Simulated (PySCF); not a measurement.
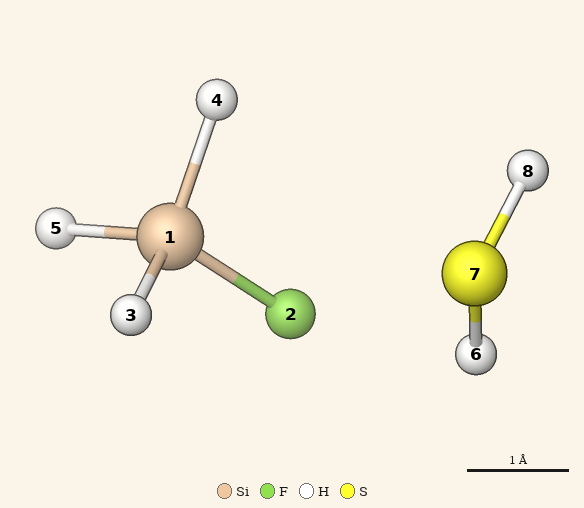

The geometry was computed by an optimisation with PBE0-D4/def2-TZVP. No frequency run is at hand to confirm it as a minimum.

Give the bond lengths.

| bond | length (Å) |
| --- | --- |
| Si1–F2 | 1.605 |
| Si1–H3 | 1.480 |
| Si1–H4 | 1.480 |
| Si1–H5 | 1.483 |
| H6–S7 | 1.342 |
| S7–H8 | 1.342 |

The PBE0-D4/def2-TZVP run behind this (8 atoms in its input) took 8.4 min of wall time on 4 threads of Intel Xeon at 2.5 GHz. The host was shared with other jobs.
